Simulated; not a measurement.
A series of calculations on BH2F

**1. Relaxation**

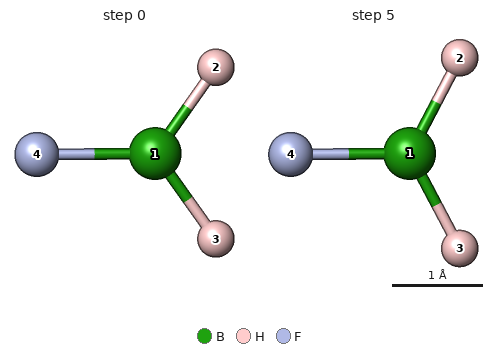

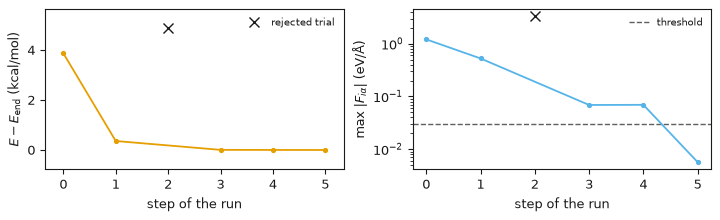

First and last geometry of a relaxation of BH$_{2}$F, with the history of the run. The picture is a ball-and-stick view, seen face on.

The run was meant to prepare an end point of a later path (reaction) calculation, from a guessed geometry; whether the relaxed structure still is that end point isn't judged here.

These are results of RKS BLYP-D4/6-31G*, not measurements.

Input file:
```yaml
crystal:
  periodic: [false, false, false]
  atoms:
    - { symbol: B, position_ang: [0.267349, 0.0, 0.154372] }
    - { symbol: H, position_ang: [0.378316, 0.0, 1.323797] }
    - { symbol: H, position_ang: [1.335605, 0.0, -0.334196] }
    - { symbol: F, position_ang: [-0.88137, 0.0, -0.508873] }
basis:
  gaussian: { orbitals: "6-31G*" }
hamiltonian:
  xc: blyp
  dispersion: d4
relax:
  f_tol: 0.03
  max_steps: 50
output:
  orbitals: {}
```

Run as
```bash
dft run input.yaml --threads 1 --pin off --max-ram 2048MiB --backend cpu --events-out ev --progress --plain --runs-dir out
```

**What do the curves and the structures tell?**

It converged. Over 4 accepted moves (5 points after the start) the energy falls by 3.87 kcal/mol. Largest force component: 1.2 eV/Å at the start, 0.0057 eV/Å at the end. The line search rejected the trial step at point 2 of the run, counted from 0. The largest moves after the best rigid fit, 0.12 Å, are those of H2 and H3. Largest moves by element: H 0.12 Å, B 0.06 Å, F 0.05 Å. Some distances before and after: B1–H2 1.175 → 1.203 Å, B1–F4 1.326 → 1.334 Å. Bond angles that change, for instance: H2–B1–H3 109.2° → 124.4°, H2–B1–F4 125.4° → 117.8°.

**2. Relaxation**

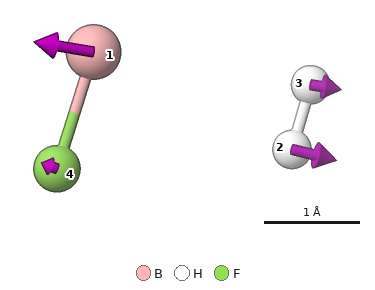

This is a relaxation of BH2F. The starting structure is drawn; purple arrows show the displacements, at their true length. The two geometries are superimposed by the best rigid fit.

Style: ball-and-stick. Shown at a tilt.

The run was meant to prepare an end point of a later path (reaction) calculation, from a guessed geometry; whether the relaxed structure still is that end point isn't judged here.

Computed with RKS BLYP-D4/6-31G* in the program.

Input file:
```yaml
crystal:
  periodic: [false, false, false]
  atoms:
    - { symbol: B, position_ang: [-0.226437, 0.150419, -0.957584] }
    - { symbol: H, position_ang: [0.99521, -0.061747, 1.100412] }
    - { symbol: H, position_ang: [1.542444, -0.00568, 0.651796] }
    - { symbol: F, position_ang: [-1.211317, -0.082992, -0.159524] }
basis:
  gaussian: { orbitals: "6-31G*" }
hamiltonian:
  xc: blyp
  dispersion: d4
relax:
  f_tol: 0.03
  max_steps: 50
```

Launched with:
```bash
dft run input.yaml --threads 1 --pin off --max-ram 2048MiB --backend cpu --events-out ev --progress --plain --runs-dir out
```

Describe the change and its energy.

After 8 accepted moves (9 points after the start) the energy has fallen by 0.202 eV. The largest force component goes from 1.2 to 0.014 eV/Å. The line search rejected the trial step at point 7 of the run, counted from 0. The forces were under the threshold at step 6 (counted from 0), but the run went on from there. The largest move after the best rigid fit is that of B1, 0.67 Å. Largest moves by element: B 0.67 Å, H 0.51 Å, F 0.19 Å. Among the contacts that change: H2–H3 0.710 → 0.748 Å.

Limits of the set-up: the start holds two separate molecules, 2.4 Å apart at their closest, whose relative position is a soft coordinate.

**3. Path**

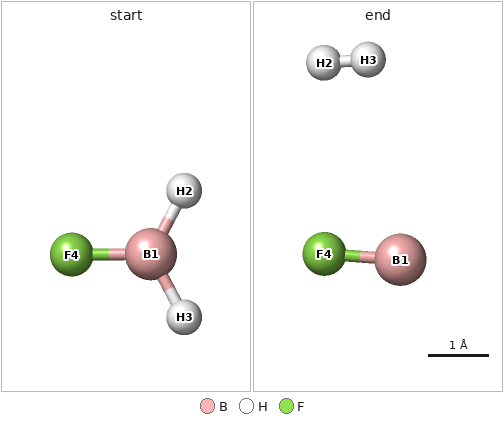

The two relaxed end points of a path for BH2F. A ball-and-stick model, seen face on.

Theory: RKS BLYP-D4/6-31G* in the program.

Run with 5 movable images; climbing image; force threshold 0.05 eV/Å; iteration limit 60.

Start:
```xyz
4

B     0.3206    0.0000    0.1851
H     0.2749    0.0000    1.3875
H     1.3391    0.0000   -0.4556
F    -0.8346    0.0000   -0.4819
```

End:
```xyz
4

B    -0.6528    0.0502   -1.4606
H     1.2965   -0.0176    1.5174
H     1.7692   -0.0176    0.9378
F    -1.3130   -0.0149   -0.3595
```

Question: What barrier does the band find between them, and by what path?

Answer: Forward barrier 4.15 eV, backward barrier 1.73 eV, with image 2 at the top; the reaction energy is +2.42 eV. Breaking: B1–H2 (1.20 → 1.75 at the top → 3.56 Å), B1–H3 (1.20 → 1.21 at the top → 3.41 Å). Forming: H2–H3 (2.13 → 1.24 at the top → 0.75 Å). The band converged in 17 iterations. The largest component of the band force went from 46 to 0.027 eV/Å. The climbing image converged on the top of the path. Its vibrational analysis gives one imaginary mode (1482i cm⁻¹), as a transition state must have.

Energies of the converged images:

| image | path (Å) | E (eV) |
| --- | --- | --- |
| 0 | 0.00 | 0.000 |
| 1 | 0.54 | 1.531 |
| 2 | 1.08 | 4.147 |
| 3 | 1.80 | 2.681 |
| 4 | 2.52 | 2.415 |
| 5 | 3.24 | 2.405 |
| 6 | 3.97 | 2.416 |

The geometry at the top of the path:

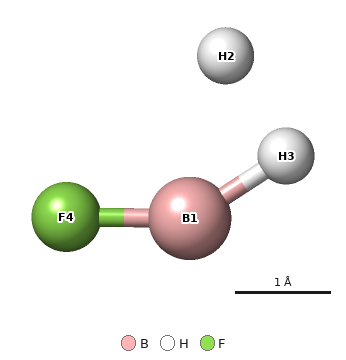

Wall times: BLYP-D4/6-31G* relaxation (2 runs, 4 atoms), 3.3 to 5.2 s each; BLYP-D4/6-31G* vibrational analysis, 7.4 s; BLYP-D4/6-31G* path search (4 atoms), 37 s. They ran on one thread of Arm Neoverse V1. This isn't a like-for-like benchmark. The hosts were shared with other jobs. The program was a development build.
